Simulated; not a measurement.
C₂H₄GaN (charge +1): geometry relaxation

The run: geometry relaxation of C₂H₄GaN, charge +1, multiplicity 2. Method and program: r2SCAN/def2-SVP, UKS.

The geometry comes from this level: PBE0-D4/def2-TZVP.

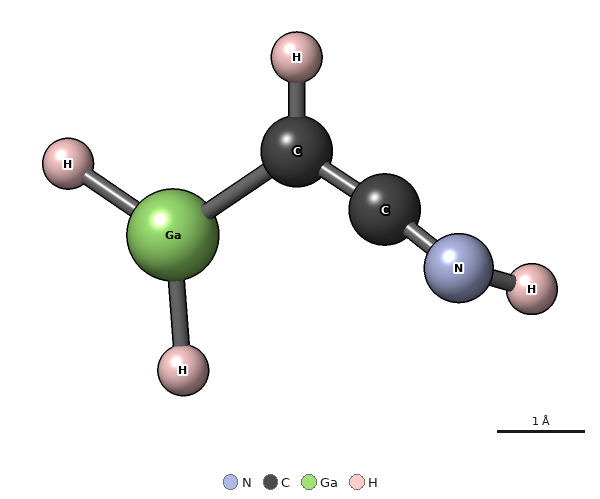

**Figure 1.** The input geometry (ball-and-stick view, seen at a tilt). Sticks mark near contacts. Bond lengths as drawn: C–C 1.31 Å, C–Ga 1.93 Å, C–H 1.08 Å, C–N 1.21 Å, Ga–H 1.56 Å and H–N 1.01 Å.

## Input
```yaml
crystal:
  periodic: [false, false, false]
  atoms:
    - {symbol: "N", position_ang: [0.336900, 2.061700, -0.854600]}
    - {symbol: C, position_ang: [0.365600, 1.114900, -0.096000]}
    - {symbol: C, position_ang: [0.472300, 0.025700, 0.622800]}
    - {symbol: Ga, position_ang: [-0.381300, -1.593600, 0.007200]}
    - {symbol: H, position_ang: [-0.411400, 2.740600, -0.770200]}
    - {symbol: H, position_ang: [1.040500, 0.073900, 1.545200]}
    - {symbol: H, position_ang: [-0.231900, -2.886400, 0.876300]}
    - {symbol: H, position_ang: [-1.190600, -1.536800, -1.330700]}
basis:
  gaussian: {orbitals: def2-SVP}
total_charge: 1
magnetization: {spin_polarized: true, initial_magnetization: 1}
hamiltonian: {xc: r2scan}
relax: {}
```

Command:
```bash
dft run run.yaml --threads 1 --pin off --max-ram 3480MiB --events-out events.jsonl --progress --plain --runs-dir runs
```

## The program's output
```
The last accepted step is kept in runs//last_step.txt (removed where the run ends without a failure and the disk answers)
Functional definition: r2SCAN
  name "r2SCAN"
  parameter k0 = 0.174
  parameter k1 = 0.065
  parameter a1 = 4.9479
  exchange = r2scan_x(k0 = k0, k1 = k1, a1 = a1)
  correlation = r2scan_c
1075 factors; their error is unknown
mean field evaluation 1: about -55966.5073 eV, gradient 5.6e1 eV
mean field evaluation 2: about -55778.8860 eV, gradient 1.4e2 eV
mean field evaluation 4: about -55979.4548 eV, gradient 2.9e1 eV
mean field evaluation 8: about -55984.6923 eV, gradient 2.8e0 eV
mean field evaluation 16: about -55984.7183 eV, gradient 5.9e-3 eV
mean field evaluation 32: about -55982.3019 eV, gradient 1.1e1 eV
mean field -55984.71828540 eV, -2057.4004491833 hartree, gradient 6.9e-6 eV, S^2 0.766900; 6 other end points of the search recorded, 0 dependent functions left out
the calculation of the forces begins
reference -55984.71829849 eV, -2057.4004496645 hartree; 27, 26 occupied and 67, 68 virtual orbitals, 1075 factors
relax step   1: F+E_penalty+E_count = -55984.71828540 eV  Δ(F+E_penalty+E_count) = +0.000e0 eV  max|allowed force component| = 3.308e0 eV/Å  Δτ_max = 0.0000 Å  (115 SCF iters, accepted)
these checks for a lower state are left out or cut short: starts, cluster_reference, orbital_swaps, neighbouring_geometries, increment
1075 factors; their error is unknown
mean field -55985.06955315 eV, -2057.4133580353 hartree, gradient 1.6e-5 eV, S^2 0.765502; 0 other end points of the search recorded, 0 dependent functions left out
the calculation of the forces begins
reference -55985.06956635 eV, -2057.4133585204 hartree; 27, 26 occupied and 67, 68 virtual orbitals, 1075 factors
relax step   2: F+E_penalty+E_count = -55985.06955315 eV  Δ(F+E_penalty+E_count) = -3.513e-1 eV  max|allowed force component| = 1.277e0 eV/Å  Δτ_max = 0.1025 Å  (45 SCF iters, accepted)
these checks for a lower state are left out or cut short: starts, cluster_reference, orbital_swaps, neighbouring_geometries, increment
1075 factors; their error is unknown
mean field evaluation 64: about -55985.2129 eV, gradient 6.9e-3 eV
mean field -55985.21285624 eV, -2057.4186243265 hartree, gradient 4.3e-5 eV, S^2 0.765260; 0 other end points of the search recorded, 0 dependent functions left out
the calculation of the forces begins
reference -55985.21286960 eV, -2057.4186248177 hartree; 27, 26 occupied and 67, 68 virtual orbitals, 1075 factors
relax step   3: F+E_penalty+E_count = -55985.21285624 eV  Δ(F+E_penalty+E_count) = -1.433e-1 eV  max|allowed force component| = 1.549e0 eV/Å  Δτ_max = 0.1944 Å  (40 SCF iters, accepted)
these checks for a lower state are left out or cut short: starts, cluster_reference, orbital_swaps, neighbouring_geometries, increment
1075 factors; their error is unknown
mean field -55985.37129643 eV, -2057.4244468963 hartree, gradient 1.4e-5 eV, S^2 0.768777; 0 other end points of the search recorded, 0 dependent functions left out
the calculation of the forces begins
reference -55985.37130985 eV, -2057.4244473892 hartree; 27, 26 occupied and 67, 68 virtual orbitals, 1075 factors
relax step   4: F+E_penalty+E_count = -55985.37129643 eV  Δ(F+E_penalty+E_count) = -1.584e-1 eV  max|allowed force component| = 1.427e0 eV/Å  Δτ_max = 0.2000 Å  (45 SCF iters, accepted)
these checks for a lower state are left out or cut short: starts, cluster_reference, orbital_swaps, neighbouring_geometries, increment
1075 factors; their error is unknown
mean field -55985.47546428 eV, -2057.4282749941 hartree, gradient 1.2e-5 eV, S^2 0.764587; 0 other end points of the search recorded, 0 dependent functions left out
the calculation of the forces begins
reference -55985.47547775 eV, -2057.4282754890 hartree; 27, 26 occupied and 67, 68 virtual orbitals, 1075 factors
relax step   5: F+E_penalty+E_count = -55985.47546428 eV  Δ(F+E_penalty+E_count) = -1.042e-1 eV  max|allowed force component| = 8.442e-1 eV/Å  Δτ_max = 0.1999 Å  (43 SCF iters, accepted)
these checks for a lower state are left out or cut short: starts, cluster_reference, orbital_swaps, neighbouring_geometries, increment
1075 factors; their error is unknown
mean field -55985.50433704 eV, -2057.4293360485 hartree, gradient 2.4e-5 eV, S^2 0.765465; 0 other end points of the search recorded, 0 dependent functions left out
the calculation of the forces begins
reference -55985.50435053 eV, -2057.4293365442 hartree; 27, 26 occupied and 67, 68 virtual orbitals, 1075 factors
relax step   6: F+E_penalty+E_count = -55985.50433704 eV  Δ(F+E_penalty+E_count) = -2.887e-2 eV  max|allowed force component| = 3.040e-1 eV/Å  Δτ_max = 0.0437 Å  (39 SCF iters, accepted)
these checks for a lower state are left out or cut short: starts, cluster_reference, orbital_swaps, neighbouring_geometries, increment
1075 factors; their error is unknown
mean field evaluation 96: about -55985.5062 eV, gradient 2.5e-5 eV
mean field -55985.50617891 eV, -2057.4294037360 hartree, gradient 2.5e-5 eV, S^2 0.765235; 0 other end points of the search recorded, 0 dependent functions left out
the calculation of the forces begins
reference -55985.50619243 eV, -2057.4294042326 hartree; 27, 26 occupied and 67, 68 virtual orbitals, 1075 factors
relax step   7: F+E_penalty+E_count = -55985.50617891 eV  Δ(F+E_penalty+E_count) = -1.842e-3 eV  max|allowed force component| = 6.191e-2 eV/Å  Δτ_max = 0.0244 Å  (38 SCF iters, accepted)
these checks for a lower state are left out or cut short: starts, cluster_reference, orbital_swaps, neighbouring_geometries, increment
1075 factors; their error is unknown
mean field -55985.50631914 eV, -2057.4294088891 hartree, gradient 2.4e-5 eV, S^2 0.765179; 0 other end points of the search recorded, 0 dependent functions left out
the calculation of the forces begins
reference -55985.50633264 eV, -2057.4294093854 hartree; 27, 26 occupied and 67, 68 virtual orbitals, 1075 factors
relax step   8: F+E_penalty+E_count = -55985.50631914 eV  Δ(F+E_penalty+E_count) = -1.402e-4 eV  max|allowed force component| = 2.517e-2 eV/Å  Δτ_max = 0.0137 Å  (39 SCF iters, accepted)
these checks for a lower state are left out or cut short: starts, cluster_reference, orbital_swaps, neighbouring_geometries, increment
1075 factors; their error is unknown
mean field -55985.50629043 eV, -2057.4294078343 hartree, gradient 2.4e-5 eV, S^2 0.765155; 0 other end points of the search recorded, 0 dependent functions left out
the calculation of the forces begins
reference -55985.50630395 eV, -2057.4294083309 hartree; 27, 26 occupied and 67, 68 virtual orbitals, 1075 factors
relax step   9: F+E_penalty+E_count = -55985.50629043 eV  Δ(F+E_penalty+E_count) = +2.870e-5 eV  max|allowed force component| = 2.638e-2 eV/Å  Δτ_max = 0.0098 Å  (40 SCF iters, rejected (line search))
these checks for a lower state are left out or cut short: starts, cluster_reference, orbital_swaps, neighbouring_geometries, increment
1075 factors; their error is unknown
mean field -55985.50637341 eV, -2057.4294108836 hartree, gradient 2.4e-5 eV, S^2 0.765176; 0 other end points of the search recorded, 0 dependent functions left out
the calculation of the forces begins
reference -55985.50638692 eV, -2057.4294113800 hartree; 27, 26 occupied and 67, 68 virtual orbitals, 1075 factors
relax step  10: F+E_penalty+E_count = -55985.50637341 eV  Δ(F+E_penalty+E_count) = -5.427e-5 eV  max|allowed force component| = 1.036e-2 eV/Å  Δτ_max = 0.0049 Å  (39 SCF iters, accepted)
these checks for a lower state are left out or cut short: starts, cluster_reference, orbital_swaps, neighbouring_geometries, increment
1075 factors; their error is unknown
mean field -55985.50639052 eV, -2057.4294115125 hartree, gradient 1.6e-5 eV, S^2 0.765177; 0 other end points of the search recorded, 0 dependent functions left out
the calculation of the forces begins
reference -55985.50640403 eV, -2057.4294120090 hartree; 27, 26 occupied and 67, 68 virtual orbitals, 1075 factors
relax step  11: F+E_penalty+E_count = -55985.50639052 eV  Δ(F+E_penalty+E_count) = -1.711e-5 eV  max|allowed force component| = 1.687e-3 eV/Å  Δτ_max = 0.0040 Å  (32 SCF iters, accepted)
1075 factors; their error is unknown
mean field evaluation 128: about -55966.2684 eV, gradient 4.9e1 eV
```

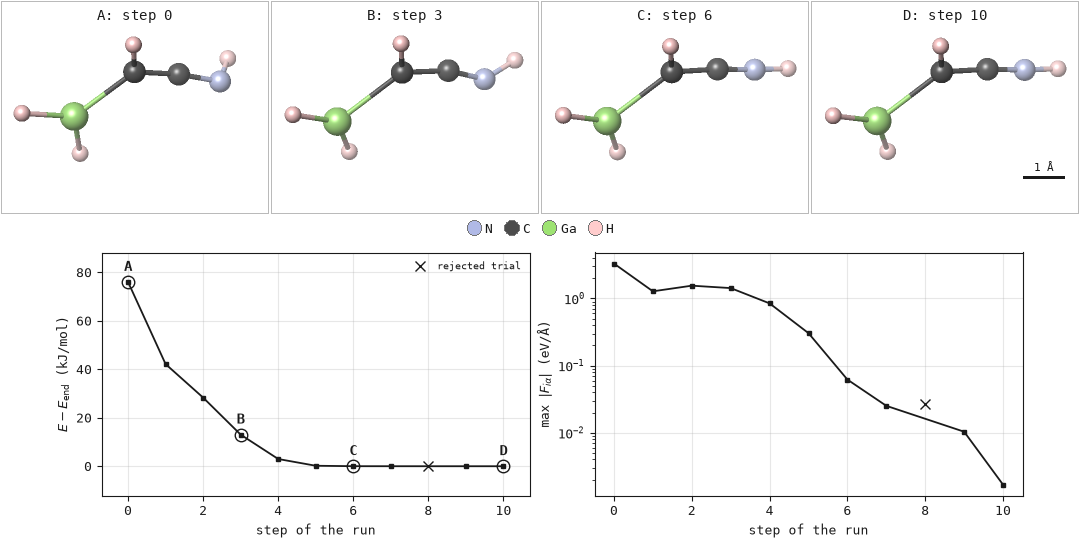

**Figure 2.** Frames of the relaxation (ball-and-stick view, seen at a tilt) above the curves, on which the letters mark them (the first geometry is step 0 here and step 1 in the log).

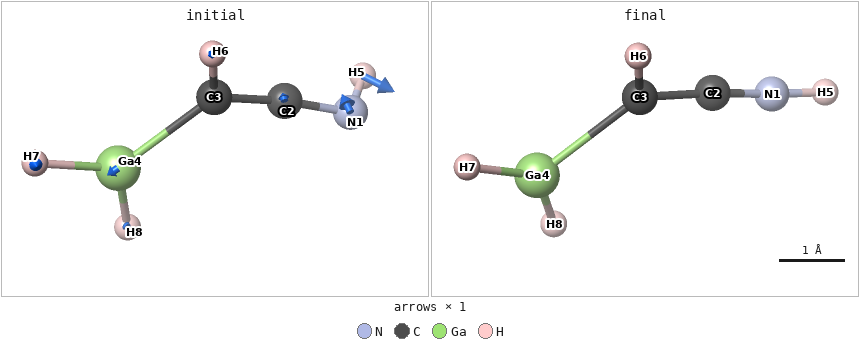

**Figure 3.** Before (left) and after (right) the relaxation, at one scale (ball-and-stick view, seen at a tilt). The blue arrows give the displacements, at true length. Over 10 geometry steps the energy falls by 76.0 kJ/mol. Largest force component: 3.3 eV/Å at the start, 0.0017 eV/Å at the end. The line search rejected the trial step at point 8 (counted from 0) and went back. H5 moves most after the best rigid fit: 0.57 Å. Largest moves by element: H 0.57 Å, N 0.36 Å, Ga 0.21 Å, C 0.14 Å. Among the contacts that change: C3–Ga4 1.931 → 2.073 Å, C2–C3 1.309 → 1.366 Å, N1–C2 1.214 → 1.170 Å, Ga4–H7 1.565 → 1.538 Å. Among the angles that change: C2–N1–H5 119.2° → 176.4°, H7–Ga4–H8 123.7° → 139.3°, C3–Ga4–H7 118.3° → 109.8°. (Atoms are counted from 1 in the order of the input.)

```
mean field -55985.50639052 eV, -2057.4294115125 hartree, gradient 1.6e-5 eV, S^2 0.765177; 1 other end points of the search recorded, 0 dependent functions left out
the calculation of the forces begins
reference -55985.50640403 eV, -2057.4294120090 hartree; 27, 26 occupied and 67, 68 virtual orbitals, 1075 factors
Total energy: -55985.50640403 eV, -2057.4294120090 hartree
Atom 0 at     0.070998     2.138886    -0.626185 Å, force    -0.000422    -0.000179    -0.000986 eV/Å
Atom 1 at     0.261080     1.169972     0.000904 Å, force     0.001073     0.001289     0.001410 eV/Å
Atom 2 at     0.413630    -0.023636     0.647123 Å, force    -0.000969    -0.001687    -0.000751 eV/Å
Atom 3 at    -0.423141    -1.791756    -0.038814 Å, force     0.000007     0.000135     0.000059 eV/Å
Atom 4 at    -0.059363     3.011534    -1.126541 Å, force     0.000187    -0.000048     0.000084 eV/Å
Atom 5 at     1.012643    -0.004521     1.570278 Å, force    -0.000150     0.000525     0.000030 eV/Å
Atom 6 at    -0.026276    -2.950981     0.890128 Å, force     0.000368    -0.000135    -0.000127 eV/Å
Atom 7 at    -1.249470    -1.549498    -1.316892 Å, force    -0.000093     0.000099     0.000281 eV/Å
Dipole moment:     0.215010     1.203308    -0.080848 e Å
```

## Trajectory as extended XYZ (Å, eV, eV/Å), 11 frames, from step=1 to step=11
```
8
Properties=species:S:1:pos:R:3:forces:R:3 step=1 energy=-55984.71829
N     0.3369    2.0617   -0.8546   -0.6750  -2.0039   2.0834
C     0.3656    1.1149   -0.0960    0.7022   3.3076  -2.6611
C     0.4723    0.0257    0.6228    0.6440  -0.7924   1.3237
Ga   -0.3813   -1.5936    0.0072   -1.1671  -2.4043  -0.7237
H    -0.4114    2.7406   -0.7702   -0.1345   1.1473  -0.8215
H     1.0405    0.0739    1.5452    0.2735   0.0175   0.5802
H    -0.2319   -2.8864    0.8763    0.1615   0.4143  -0.0014
H    -1.1906   -1.5368   -1.3307    0.1955   0.3140   0.2204
8
Properties=species:S:1:pos:R:3:forces:R:3 step=2 energy=-55985.06955
N     0.3196    2.0686   -0.8561   -1.0904  -0.7138   1.2769
C     0.3739    1.1218   -0.1226    0.7016   1.0530  -0.8758
C     0.5028   -0.0119    0.5883    0.2397   0.0218   0.6904
Ga   -0.4083   -1.6903   -0.0133   -0.4216  -1.0832  -0.3951
H    -0.3871    2.8145   -0.7875    0.4673   0.4352  -0.6834
H     0.9715    0.0611    1.5860    0.0056   0.0348  -0.1151
H    -0.1552   -2.8974    0.9309    0.0028   0.2189  -0.0998
H    -1.2171   -1.4664   -1.3256    0.0950   0.0333   0.2018
8
Properties=species:S:1:pos:R:3:forces:R:3 step=3 energy=-55985.21286
N     0.2569    2.0466   -0.8776   -1.4918   1.5492   0.6044
C     0.3292    1.1366   -0.1199    0.4908  -0.6395   0.3841
C     0.4492   -0.0103    0.6147    0.1219   0.2441  -0.0261
Ga   -0.4123   -1.7968   -0.0388   -0.0960   0.0857  -0.0186
H    -0.2708    2.9698   -0.7996    1.0829  -1.1370  -0.6316
H     0.9800    0.0730    1.5887   -0.2062  -0.0069  -0.3110
H    -0.1048   -2.9352    0.9482    0.0352  -0.0002  -0.0529
H    -1.2275   -1.4837   -1.3158    0.0632  -0.0954   0.0517
8
Properties=species:S:1:pos:R:3:forces:R:3 step=4 energy=-55985.37130
N     0.1097    2.0288   -0.8315   -0.0213   0.0626   1.3369
C     0.3150    1.1617   -0.0275   -0.4949   0.5288  -1.4265
C     0.4303   -0.0230    0.6276    0.2658   0.4457   0.2984
Ga   -0.4207   -1.7971   -0.0409    0.0009   0.0258   0.0013
H    -0.1226    3.0390   -0.9147    0.2959  -0.7826  -0.1772
H     0.9786    0.0474    1.5821   -0.0351  -0.2278   0.0166
H    -0.0505   -2.9381    0.9128    0.0372  -0.0478   0.0377
H    -1.2397   -1.5186   -1.3079   -0.0484  -0.0047  -0.0872
8
Properties=species:S:1:pos:R:3:forces:R:3 step=5 energy=-55985.47546
N     0.0622    2.1051   -0.6530   -0.1922   0.8035  -0.5595
C     0.2611    1.1623   -0.0121    0.2047  -0.6852   0.5459
C     0.4161   -0.0097    0.6335   -0.0365  -0.8442   0.2415
Ga   -0.4258   -1.7886   -0.0456    0.0846   0.0484   0.1180
H    -0.0502    3.0040   -1.0721   -0.0997   0.6720  -0.3885
H     1.0024   -0.0083    1.5578    0.1068   0.0322   0.1465
H    -0.0197   -2.9224    0.9108   -0.0173  -0.0171  -0.0276
H    -1.2461   -1.5424   -1.3193   -0.0502  -0.0095  -0.0762
8
Properties=species:S:1:pos:R:3:forces:R:3 step=6 energy=-55985.50434
N     0.0594    2.1308   -0.6402    0.0617  -0.3040   0.2022
C     0.2602    1.1683   -0.0028   -0.0049   0.2063  -0.0802
C     0.4185   -0.0194    0.6458   -0.0684  -0.1425  -0.0458
Ga   -0.4228   -1.7893   -0.0381    0.0123  -0.0143   0.0153
H    -0.0574    3.0152   -1.1137   -0.0334   0.1730  -0.1137
H     1.0137   -0.0179    1.5686    0.0492   0.0624   0.0496
H    -0.0289   -2.9457    0.9001   -0.0145   0.0311  -0.0303
H    -1.2426   -1.5421   -1.3196   -0.0019  -0.0120   0.0028
8
Properties=species:S:1:pos:R:3:forces:R:3 step=7 energy=-55985.50618
N     0.0720    2.1423   -0.6227   -0.0053   0.0409  -0.0213
C     0.2630    1.1723    0.0028   -0.0188   0.0425  -0.0411
C     0.4137   -0.0229    0.6436    0.0302  -0.0564   0.0619
Ga   -0.4251   -1.7919   -0.0410    0.0098  -0.0075   0.0186
H    -0.0620    3.0146   -1.1246    0.0098  -0.0379   0.0266
H     1.0159   -0.0108    1.5661   -0.0211   0.0046  -0.0324
H    -0.0294   -2.9444    0.8987   -0.0064   0.0086  -0.0131
H    -1.2480   -1.5592   -1.3229    0.0017   0.0053   0.0008
8
Properties=species:S:1:pos:R:3:forces:R:3 step=8 energy=-55985.50632
N     0.0685    2.1355   -0.6262    0.0004   0.0002   0.0004
C     0.2618    1.1683    0.0025    0.0023   0.0046   0.0031
C     0.4168   -0.0245    0.6498   -0.0132   0.0103  -0.0252
Ga   -0.4241   -1.7892   -0.0405    0.0100  -0.0062   0.0170
H    -0.0638    3.0075   -1.1272    0.0004  -0.0008   0.0004
H     1.0183   -0.0046    1.5709    0.0041  -0.0063   0.0094
H    -0.0314   -2.9472    0.8917   -0.0032  -0.0052  -0.0035
H    -1.2458   -1.5458   -1.3210   -0.0007   0.0034  -0.0017
8
Properties=species:S:1:pos:R:3:forces:R:3 step=9 energy=-55985.50629 accepted=F
N     0.0687    2.1384   -0.6264   -0.0027   0.0213  -0.0139
C     0.2612    1.1703    0.0009    0.0017  -0.0264   0.0117
C     0.4158   -0.0233    0.6471    0.0002  -0.0047   0.0046
Ga   -0.4217   -1.7921   -0.0363   -0.0054   0.0083  -0.0118
H    -0.0632    3.0101   -1.1282    0.0011  -0.0058   0.0046
H     1.0161   -0.0039    1.5692    0.0051   0.0056   0.0052
H    -0.0340   -2.9565    0.8898    0.0055   0.0069   0.0055
H    -1.2429   -1.5432   -1.3161   -0.0055  -0.0053  -0.0058
8
Properties=species:S:1:pos:R:3:forces:R:3 step=10 energy=-55985.50637
N     0.0701    2.1386   -0.6256   -0.0004  -0.0009  -0.0007
C     0.2609    1.1695    0.0008    0.0012   0.0032   0.0009
C     0.4142   -0.0244    0.6464    0.0048   0.0100   0.0039
Ga   -0.4230   -1.7909   -0.0385   -0.0056  -0.0104  -0.0055
H    -0.0610    3.0113   -1.1258    0.0003   0.0001   0.0002
H     1.0146   -0.0059    1.5686    0.0008   0.0018   0.0012
H    -0.0291   -2.9493    0.8924   -0.0001  -0.0024   0.0002
H    -1.2466   -1.5488   -1.3183   -0.0009  -0.0013  -0.0003
8
Properties=species:S:1:pos:R:3:forces:R:3 step=11 energy=-55985.50639
N     0.0710    2.1389   -0.6262   -0.0004  -0.0002  -0.0010
C     0.2611    1.1700    0.0009    0.0011   0.0013   0.0014
C     0.4136   -0.0236    0.6471   -0.0010  -0.0017  -0.0008
Ga   -0.4231   -1.7918   -0.0388    0.0000   0.0001   0.0001
H    -0.0594    3.0115   -1.1265    0.0002   0.0000   0.0001
H     1.0126   -0.0045    1.5703   -0.0001   0.0005   0.0000
H    -0.0263   -2.9510    0.8901    0.0004  -0.0001  -0.0001
H    -1.2495   -1.5495   -1.3169   -0.0001   0.0001   0.0003
```

## Key numbers

- outcome: converged
- total energy: −2057.429412 hartree
- basis functions: 94
- largest force: 0.002 eV/Å
- ⟨S²⟩: 0.765
- SCF solution under orbital rotations: stable
- hardware: 1 thread of Arm Neoverse V1, 24 GiB of memory available, shared host
- wall time: 2.2 min
- peak memory: 0.2 GiB
